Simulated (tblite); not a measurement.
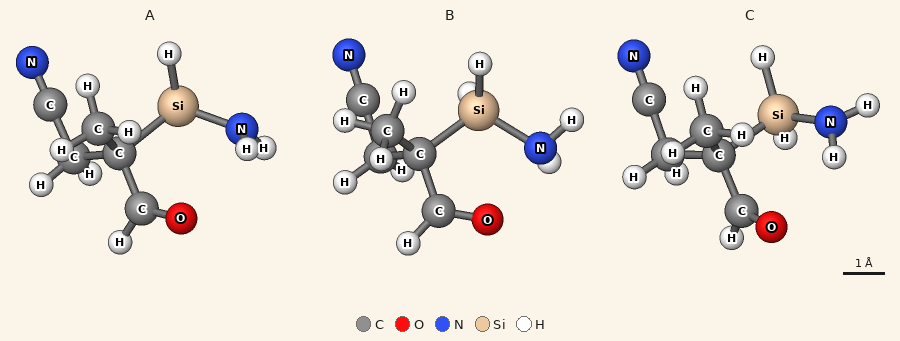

3 geometries from one relaxation of C5H10N2OSi, in shuffled order. Style: ball-and-stick. Shown at a tilt.

Computed with GFN2-xTB geometry optimisation, gas phase (tblite 0.8.0). 

### Order the frames from highest to lowest energy.

B, A, C. They are steps 0, 98, 212, at +35.0 kcal/mol, +4.58 kcal/mol relative to the last. The largest move after the best rigid fit is that of an H atom, 1.96 Å. By element the largest moves are H 1.96 Å, N 0.85 Å, O 0.70 Å, Si 0.54 Å, C 0.47 Å. Among the contacts that change: C–Si 1.858 → 1.949 Å, N–Si 1.779 → 1.707 Å, H–N 1.064 → 1.010 Å, C–H 1.128 → 1.088 Å. Among the angles between lasting bonds that change: Si–N–H 107.3° → 121.4°, Si–N–H 106.6° → 119.3°, N–Si–H 108.0° → 118.0°. Groups turn about C–C by about 80°, C–C by about 65°, C–Si by about 55°. Over 212 geometry steps the energy falls by 35.0 kcal/mol.

Time and hardware: the GFN2-xTB geometry optimisation behind this (19 atoms in its input) needed 3 s on one thread of Arm Neoverse N1, with a peak memory of 0.18 GiB. The host was shared with other jobs, which can slow a run.
